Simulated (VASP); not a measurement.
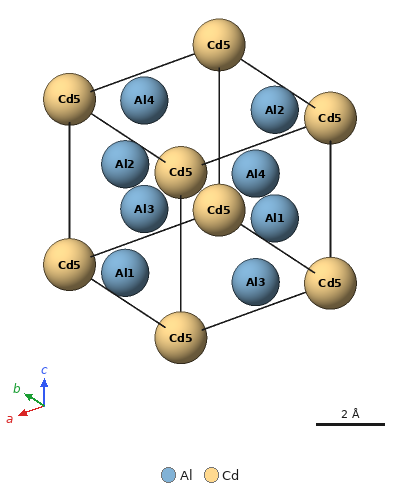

**Figure 1.** The structure as given in the input (spheres-only view of the cell of the calculation, seen at an oblique angle; atoms are numbered from 1 in the order of the input).

Al$_{4}$Cd: geometry relaxation (part 1 of 3)

Al$_{4}$Cd (P4/mmm, 5 atoms in the cell), computed with Kohn-Sham DFT of a periodic cell, PBE with MBD, VASP PAW PBE potentials, recommended (VASP 6.6.1).

The structure was built on a prototype by a generator; it need not be a known phase. The run did not end well.

### INCAR
```
SYSTEM = Al4Cd
PREC = Accurate ; ENCUT = 600
EDIFF = 1E-7 ; ISMEAR = 1
SIGMA = 0.2 ; LREAL = .FALSE.
LASPH = .TRUE. ; NELM = 100
ALGO = Normal ; ISIF = 3
LWAVE = .FALSE. ; LCHARG = .FALSE.
GGA = PE ; IVDW = 202
IBRION = 2 ; NSW = 60
EDIFFG = -0.02
```

### KPOINTS
```
regular mesh
0
G
  5 5 5
  0 0 0
```

### POSCAR
```
Al Cd
 1.0000000000000000
     5.5211519800000000    0.0000000000000000    0.0000000000000000
     0.0000000000000000    5.5211519800000000    0.0000000000000000
     0.0000000000000000    0.0000000000000000    5.6078837500000001
 Al  Cd 
   4   1
Cartesian
  0.0000000000000000  2.7605759899999995  0.9615561797456125
  0.0000000000000000  2.7605759900000000  4.6463275702543871
  2.7605759900000000  0.0000000000000000  0.9615561797456125
  2.7605759899999995  0.0000000000000000  4.6463275702543871
  0.0000000000000000  0.0000000000000000  0.0000000000000000
```

Launch command:
```bash
ase convert -i cif -o vasp Al4Cd.cif POSCAR
cat potpaw_PBE.64/Al/POTCAR potpaw_PBE.64/Cd/POTCAR > POTCAR
mpirun -np 1 vasp_std > vasp.out
```

### OSZICAR
```
N       E                     dE             d eps       ncg     rms          rms(c)
DAV:   1     0.105667783492E+03    0.10567E+03   -0.98364E+03   576   0.132E+03
DAV:   2    -0.123083718619E+01   -0.10690E+03   -0.10512E+03   696   0.239E+02
DAV:   3    -0.711977728555E+01   -0.58889E+01   -0.57019E+01   768   0.551E+01
DAV:   4    -0.718363096060E+01   -0.63854E-01   -0.63619E-01   784   0.562E+00
DAV:   5    -0.718459781619E+01   -0.96686E-03   -0.96684E-03   800   0.674E-01    0.594E+00
DAV:   6    -0.590746486962E+01    0.12771E+01   -0.27671E+00   648   0.169E+01    0.424E+00
DAV:   7    -0.579592113963E+01    0.11154E+00   -0.93144E-01   760   0.491E+00    0.170E+00
DAV:   8    -0.579562253197E+01    0.29861E-03   -0.63480E-02   656   0.223E+00    0.348E-01
DAV:   9    -0.579505524868E+01    0.56728E-03   -0.53328E-03   752   0.729E-01    0.143E-01
DAV:  10    -0.579521587809E+01   -0.16063E-03   -0.94296E-04   744   0.246E-01    0.964E-02
DAV:  11    -0.579528856983E+01   -0.72692E-04   -0.26328E-04   656   0.980E-02    0.225E-02
DAV:  12    -0.579527733260E+01    0.11237E-04   -0.25304E-05   736   0.474E-02    0.914E-03
DAV:  13    -0.579527755915E+01   -0.22655E-06   -0.14966E-05   664   0.233E-02    0.497E-03
DAV:  14    -0.579527800745E+01   -0.44830E-06   -0.30216E-06   816   0.108E-02    0.285E-03
DAV:  15    -0.579527775081E+01    0.25664E-06   -0.89945E-07   600   0.674E-03    0.115E-03
DAV:  16    -0.579527773721E+01    0.13606E-07   -0.22670E-07   656   0.245E-03
   1 F= -.71423975E+01 E0= -.71387285E+01  d E =-.714240E+01
       N       E                     dE             d eps       ncg     rms          rms(c)
DAV:   1    -0.265489426452E+02   -0.20754E+02   -0.61242E+02   608   0.236E+02    0.611E+01
DAV:   2    -0.126726218250E+02    0.13876E+02   -0.55221E+01   752   0.766E+01    0.232E+01
DAV:   3    -0.109940638173E+02    0.16786E+01   -0.44697E+00   736   0.127E+01    0.188E+01
DAV:   4    -0.992775794058E+01    0.10663E+01   -0.11618E+00   632   0.601E+00    0.519E+00
DAV:   5    -0.986813221112E+01    0.59626E-01   -0.19158E-01   752   0.271E+00    0.113E+00
DAV:   6    -0.987140008865E+01   -0.32679E-02   -0.19650E-02   672   0.756E-01    0.154E-01
DAV:   7    -0.987174585088E+01   -0.34576E-03   -0.16045E-03   744   0.213E-01    0.162E-01
DAV:   8    -0.987193946783E+01   -0.19362E-03   -0.73218E-04   656   0.126E-01    0.248E-02
DAV:   9    -0.987199870032E+01   -0.59232E-04   -0.10028E-04   728   0.448E-02    0.154E-02
DAV:  10    -0.987201930791E+01   -0.20608E-04   -0.33508E-05   712   0.237E-02    0.101E-02
DAV:  11    -0.987201984245E+01   -0.53454E-06   -0.18572E-06   784   0.601E-03    0.248E-03
DAV:  12    -0.987202022358E+01   -0.38113E-06   -0.80196E-07   608   0.374E-03    0.585E-04
DAV:  13    -0.987202021893E+01    0.46457E-08   -0.39558E-08   424   0.996E-04
   2 F= -.11070588E+02 E0= -.11067911E+02  d E =-.392819E+01
       N       E                     dE             d eps       ncg     rms          rms(c)
DAV:   1    -0.100383763026E+02   -0.16636E+00   -0.23987E+00   624   0.126E+01    0.142E+00
DAV:   2    -0.100024609442E+02    0.35915E-01   -0.12091E-01   760   0.350E+00    0.593E-01
DAV:   3    -0.999597850979E+01    0.64824E-02   -0.81776E-03   688   0.691E-01    0.373E-01
DAV:   4    -0.999382397987E+01    0.21545E-02   -0.30144E-03   688   0.379E-01    0.698E-02
DAV:   5    -0.999383266007E+01   -0.86802E-05   -0.36994E-04   656   0.150E-01    0.349E-02
DAV:   6    -0.999383499857E+01   -0.23385E-05   -0.24700E-05   776   0.456E-02    0.110E-02
DAV:   7    -0.999383576343E+01   -0.76486E-06   -0.15976E-06   816   0.733E-03    0.514E-03
DAV:   8    -0.999383631340E+01   -0.54998E-06   -0.75855E-07   688   0.621E-03    0.806E-04
DAV:   9    -0.999383639726E+01   -0.83859E-07   -0.11112E-07   392   0.186E-03
   3 F= -.11204213E+02 E0= -.11200649E+02  d E =-.406182E+01
       N       E                     dE             d eps       ncg     rms          rms(c)
DAV:   1    -0.101697595317E+02   -0.17592E+00   -0.23487E+00   616   0.125E+01    0.141E+00
DAV:   2    -0.101341448507E+02    0.35615E-01   -0.12119E-01   712   0.355E+00    0.590E-01
DAV:   3    -0.101279557742E+02    0.61891E-02   -0.78237E-03   712   0.682E-01    0.375E-01
DAV:   4    -0.101258184326E+02    0.21373E-02   -0.29405E-03   672   0.373E-01    0.684E-02
DAV:   5    -0.101258254851E+02   -0.70525E-05   -0.35403E-04   672   0.148E-01    0.348E-02
DAV:   6    -0.101258277786E+02   -0.22935E-05   -0.24943E-05   800   0.474E-02    0.104E-02
DAV:   7    -0.101258285445E+02   -0.76593E-06   -0.13358E-06   808   0.595E-03    0.511E-03
DAV:   8    -0.101258291161E+02   -0.57161E-06   -0.82991E-07   656   0.674E-03    0.766E-04
DAV:   9    -0.101258292123E+02   -0.96138E-07   -0.12621E-07   480   0.196E-03
   4 F= -.11348852E+02 E0= -.11345963E+02  d E =-.420645E+01
       N       E                     dE             d eps       ncg     rms          rms(c)
DAV:   1    -0.127259991223E+02   -0.26002E+01   -0.92274E+01   640   0.757E+01    0.829E+00
DAV:   2    -0.112042832745E+02    0.15217E+01   -0.54750E+00   680   0.313E+01    0.379E+00
DAV:   3    -0.109881388131E+02    0.21614E+00   -0.73075E-01   632   0.572E+00    0.207E+00
DAV:   4    -0.109108541547E+02    0.77285E-01   -0.13497E-01   632   0.265E+00    0.524E-01
DAV:   5    -0.109098128036E+02    0.10414E-02   -0.16023E-02   648   0.128E+00    0.312E-01
DAV:   6    -0.109104381242E+02   -0.62532E-03   -0.16390E-03   736   0.258E-01    0.981E-02
DAV:   7    -0.109104885400E+02   -0.50416E-04   -0.27277E-04   640   0.159E-01    0.200E-02
DAV:   8    -0.109105247745E+02   -0.36235E-04   -0.79277E-05   648   0.529E-02    0.995E-03
DAV:   9    -0.109105311041E+02   -0.63295E-05   -0.90615E-06   672   0.183E-02    0.272E-03
DAV:  10    -0.109105325452E+02   -0.14412E-05   -0.26665E-06   632   0.686E-03    0.937E-04
DAV:  11    -0.109105326446E+02   -0.99399E-07   -0.26975E-07   704   0.297E-03
   5 F= -.12240471E+02 E0= -.12240865E+02  d E =-.509807E+01
       N       E                     dE             d eps       ncg     rms          rms(c)
DAV:   1    -0.113131521599E+02   -0.40262E+00   -0.28866E+01   608   0.444E+01    0.500E+00
DAV:   2    -0.107646371444E+02    0.54852E+00   -0.18470E+00   712   0.186E+01    0.219E+00
DAV:   3    -0.106873227874E+02    0.77314E-01   -0.21077E-01   664   0.314E+00    0.136E+00
DAV:   4    -0.106588631758E+02    0.28460E-01   -0.50422E-02   648   0.190E+00    0.316E-01
DAV:   5    -0.106583783808E+02    0.48480E-03   -0.72963E-03   680   0.909E-01    0.177E-01
DAV:   6    -0.106585741664E+02   -0.19579E-03   -0.56077E-04   776   0.145E-01    0.447E-02
DAV:   7    -0.106585920550E+02   -0.17889E-04   -0.63935E-05   664   0.753E-02    0.921E-03
DAV:   8    -0.106585994757E+02   -0.74206E-05   -0.16940E-05   624   0.257E-02    0.471E-03
DAV:   9    -0.106586007227E+02   -0.12470E-05   -0.21259E-06   688   0.853E-03    0.137E-03
DAV:  10    -0.106586009966E+02   -0.27392E-06   -0.47964E-07   656   0.295E-03    0.598E-04
DAV:  11    -0.106586010250E+02   -0.28414E-07   -0.44913E-08   360   0.107E-03
   6 F= -.12038502E+02 E0= -.12035262E+02  d E =-.489610E+01
       N       E                     dE             d eps       ncg     rms          rms(c)
DAV:   1    -0.113638492484E+02   -0.70525E+00   -0.17918E+01   616   0.370E+01    0.499E+00
DAV:   2    -0.110102718302E+02    0.35358E+00   -0.11942E+00   632   0.124E+01    0.204E+00
DAV:   3    -0.109604317281E+02    0.49840E-01   -0.78315E-02   704   0.200E+00    0.150E+00
DAV:   4    -0.109363746390E+02    0.24057E-01   -0.24832E-02   592   0.104E+00    0.215E-01
DAV:   5    -0.109358651481E+02    0.50949E-03   -0.30509E-03   696   0.483E-01    0.128E-01
DAV:   6    -0.109359466645E+02   -0.81516E-04   -0.24583E-04   648   0.124E-01    0.151E-02
DAV:   7    -0.109359485320E+02   -0.18675E-05   -0.13852E-05   800   0.259E-02    0.141E-02
DAV:   8    -0.109359508322E+02   -0.23002E-05   -0.32354E-06   656   0.106E-02    0.707E-03
DAV:   9    -0.109359523359E+02   -0.15037E-05   -0.26406E-06   632   0.932E-03    0.123E-03
DAV:  10    -0.109359524278E+02   -0.91937E-07   -0.23769E-07   584   0.248E-03
   7 F= -.12278886E+02 E0= -.12277210E+02  d E =-.513649E+01
       N       E                     dE             d eps       ncg     rms          rms(c)
DAV:   1    -0.109523744617E+02   -0.16422E-01   -0.12552E+00   608   0.949E+00    0.111E+00
DAV:   2    -0.109283751384E+02    0.23999E-01   -0.79024E-02   680   0.328E+00    0.486E-01
DAV:   3    -0.109247574956E+02    0.36176E-02   -0.57015E-03   648   0.554E-01    0.330E-01
DAV:   4    -0.109233502290E+02    0.14073E-02   -0.20034E-03   624   0.310E-01    0.530E-02
DAV:   5    -0.109233452751E+02    0.49539E-05   -0.23895E-04   648   0.152E-01    0.332E-02
DAV:   6    -0.109233536942E+02   -0.84191E-05   -0.23789E-05   664   0.453E-02    0.340E-03
DAV:   7    -0.109233538165E+02   -0.12223E-06   -0.80295E-07   808   0.574E-03    0.243E-03
DAV:   8    -0.109233542019E+02   -0.38546E-06   -0.78469E-07   600   0.552E-03    0.890E-04
DAV:   9    -0.109233542318E+02   -0.29846E-07   -0.79224E-08   376   0.170E-03
   8 F= -.12276425E+02 E0= -.12273371E+02  d E =-.513403E+01
       N       E                     dE             d eps       ncg     rms          rms(c)
DAV:   1    -0.173936197641E+02   -0.64703E+01   -0.10424E+02   616   0.101E+02    0.157E+01
DAV:   2    -0.119929104124E+02    0.54007E+01   -0.34291E+01   592   0.910E+01    0.420E+00
DAV:   3    -0.120161117923E+02   -0.23201E-01   -0.29679E+00   616   0.156E+01    0.183E+00
DAV:   4    -0.119327868735E+02    0.83325E-01   -0.26485E-01   600   0.350E+00    0.105E+00
DAV:   5    -0.119260121601E+02    0.67747E-02   -0.33800E-02   728   0.188E+00    0.374E-01
DAV:   6    -0.119261430675E+02   -0.13091E-03   -0.44917E-03   624   0.503E-01    0.151E-01
DAV:   7    -0.119262701016E+02   -0.12703E-03   -0.99511E-04   744   0.224E-01    0.296E-02
DAV:   8    -0.119262946381E+02   -0.24536E-04   -0.78938E-05   656   0.799E-02    0.156E-02
DAV:   9    -0.119262970318E+02   -0.23937E-05   -0.10963E-05   640   0.193E-02    0.373E-03
DAV:  10    -0.119262970605E+02   -0.28741E-07   -0.17887E-06   704   0.128E-02    0.186E-03
DAV:  11    -0.119262970748E+02   -0.14317E-07   -0.30348E-07   584   0.337E-03
   9 F= -.13522057E+02 E0= -.13524671E+02  d E =-.124563E+01
       N       E                     dE             d eps       ncg     rms          rms(c)
DAV:   1    -0.103087874778E+03   -0.91162E+02   -0.11406E+03   648   0.304E+02    0.947E+01
DAV:   2    -0.287110986305E+02    0.74377E+02   -0.14976E+03   744   0.265E+02    0.139E+02
DAV:   3    -0.192486783200E+02    0.94624E+01   -0.19197E+02   712   0.121E+02    0.315E+01
DAV:   4    -0.129998360534E+02    0.62488E+01   -0.19191E+01   688   0.357E+01    0.364E+01
DAV:   5    -0.116378260932E+02    0.13620E+01   -0.87288E+00   672   0.231E+01    0.193E+01
DAV:   6    -0.116767316764E+02   -0.38906E-01   -0.61545E-01   728   0.625E+00    0.979E+00
DAV:   7    -0.116782327081E+02   -0.15010E-02   -0.11133E-01   728   0.420E+00    0.566E+00
DAV:   8    -0.116840711211E+02   -0.58384E-02   -0.10324E-02   656   0.895E-01    0.149E+00
DAV:   9    -0.116838550606E+02    0.21606E-03   -0.62047E-04   712   0.184E-01    0.889E-01
DAV:  10    -0.116837670821E+02    0.87979E-04   -0.31807E-04   704   0.111E-01    0.186E-01
DAV:  11    -0.116837706033E+02   -0.35213E-05   -0.22173E-05   648   0.303E-02    0.184E-01
DAV:  12    -0.116837690568E+02    0.15466E-05   -0.42993E-06   784   0.226E-02    0.998E-02
DAV:  13    -0.116837681015E+02    0.95525E-06   -0.10596E-06   648   0.915E-03    0.325E-02
DAV:  14    -0.116837678609E+02    0.24065E-06   -0.15817E-07   328   0.412E-03    0.108E-02
DAV:  15    -0.116837678007E+02    0.60170E-07   -0.27220E-08   296   0.150E-03
```

### Parts of OUTCAR
```
SYSTEM = Al4Cd
   PREC = Accurate
   ENCUT = 600
   EDIFF = 1E-7
   ISMEAR = 1
   LREAL = .FALSE.
   LASPH = .TRUE.
   NELM = 100
   ISIF = 3
   GGA = PE
   IVDW = 202
   IBRION = 2
   NSW = 60
   EDIFFG = -0.02
  IVDW = 202
  VDW_C6AU =    528.000   452.000 au
  VDW_ALPHA =   60.000  39.700 au
  VDW_R0AU =    4.327   3.987 au
  VDW_RADIUS =    50.000 A
  VDW_SR =     0.830
  VDW_D =     6.000

 ion  position               nearest neighbor table
   1  0.000  0.500  0.171-   2 1.92   5 2.92   5 2.92
   2  0.000  0.500  0.829-   1 1.92   5 2.92   5 2.92
   3  0.500  0.000  0.171-   4 1.92   5 2.92   5 2.92
   4  0.500  0.000  0.829-   3 1.92   5 2.92   5 2.92
   5  0.000  0.000  0.000-   1 2.92   3 2.92   1 2.92   3 2.92   2 2.92   2 2.92   4 2.92   4 2.92

  LATTYP: Found a simple tetragonal cell.
 ALAT       =     5.5211519800
 C/A-ratio  =     1.0157089988

  Lattice vectors:

 A1 = (   5.5211519800,   0.0000000000,   0.0000000000)
 A2 = (   0.0000000000,   5.5211519800,   0.0000000000)
 A3 = (   0.0000000000,   0.0000000000,   5.6078837500)

Analysis of symmetry for initial positions (statically):
=====================================================================
 Subroutine PRICEL returns:
 Original cell was already a primitive cell.

 Routine SETGRP: Setting up the symmetry group for a
 simple tetragonal supercell.

 Subroutine GETGRP returns: Found 16 space group operations
 (whereof 16 operations were pure point group operations)
 out of a pool of 16 trial point group operations.

The static configuration has the point symmetry D_4h.

Analysis of symmetry for dynamics (positions and initial velocities):
=====================================================================
 Subroutine PRICEL returns:
 Original cell was already a primitive cell.

 Routine SETGRP: Setting up the symmetry group for a
 simple tetragonal supercell.

 Subroutine GETGRP returns: Found 16 space group operations
 (whereof 16 operations were pure point group operations)
 out of a pool of 16 trial point group operations.

The dynamic configuration has the point symmetry D_4h.

 Subroutine INISYM returns: Found 16 space group operations
 (whereof 16 operations are pure point group operations),
 and found     1 'primitive' translations

----------------------------------------------------------------------------------------

                                     Primitive cell

  volume of cell :     170.9458

  direct lattice vectors                    reciprocal lattice vectors
     5.521151980  0.000000000  0.000000000     0.181121622  0.000000000  0.000000000
     0.000000000  5.521151980  0.000000000     0.000000000  0.181121622  0.000000000
     0.000000000  0.000000000  5.607883750     0.000000000  0.000000000  0.178320387
```

The VASP run behind this (5 atoms in its input) lasted 9.5 min of wall time on one MPI rank of Intel Xeon Platinum 8488C (Sapphire Rapids). The host was shared with other jobs, which can slow a run.
